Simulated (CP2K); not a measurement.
# Ethylamine: bond lengths and angles

Ethylamine (C₂H₇N), its geometry optimised with PBE in CP2K. Hydrogen atoms carry no label.

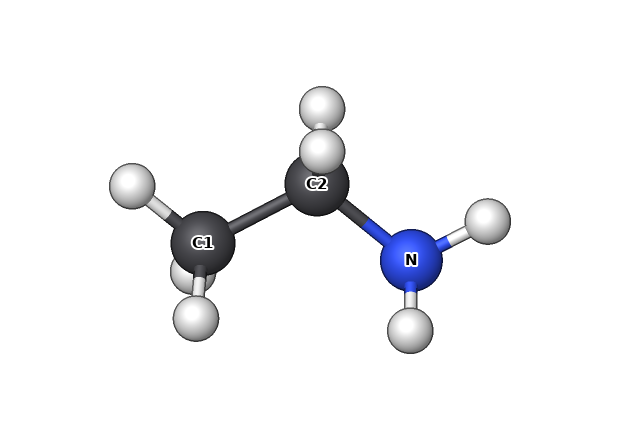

Among the bonds without hydrogen the shortest is a C–N bond with 1.475 Å, the longest a C–C bond with 1.525 Å.

| bond | length (Å) |
| --- | --- |
| C1–C2 | 1.525 |
| C2–N | 1.475 |

| angle | degrees |
| --- | --- |
| C1–C2–N | 110.5 |

The run (CP2K, relaxation, PBE, C2H7N, 10 atoms, basis TZV2P-MOLOPT) took 63 s on 2 threads of Arm Neoverse V2, shared host.
